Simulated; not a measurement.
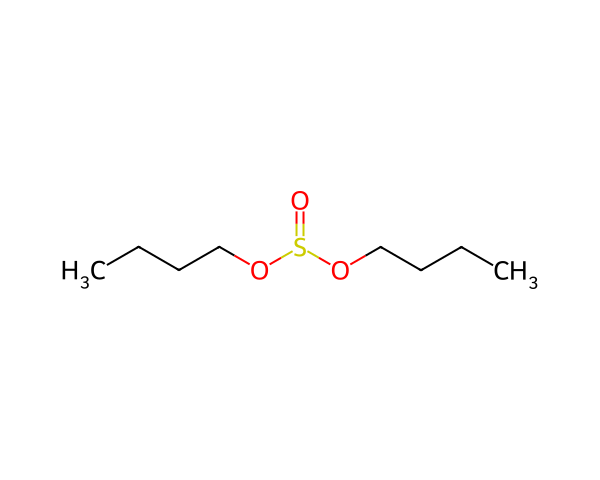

The picture comes from a calculation with the program.

Skeletal drawing of a molecule.

Give its SMILES.

Answer. CCCCOS(=O)OCCCC

What is the molecular formula?

Answer. C8H18O3S.

An optimisation with PBE0-D4/def2-TZVP gave a structure of which point group?

Answer. C1. Other conformers may differ.

Timing: the PBE0-D4/def2-TZVP relaxation behind this (30 atoms in its input) needed 64 s of wall time on one NVIDIA H100 GPU, with 11 threads of AMD EPYC 7R13. The host was shared with other jobs. The program was a development build.
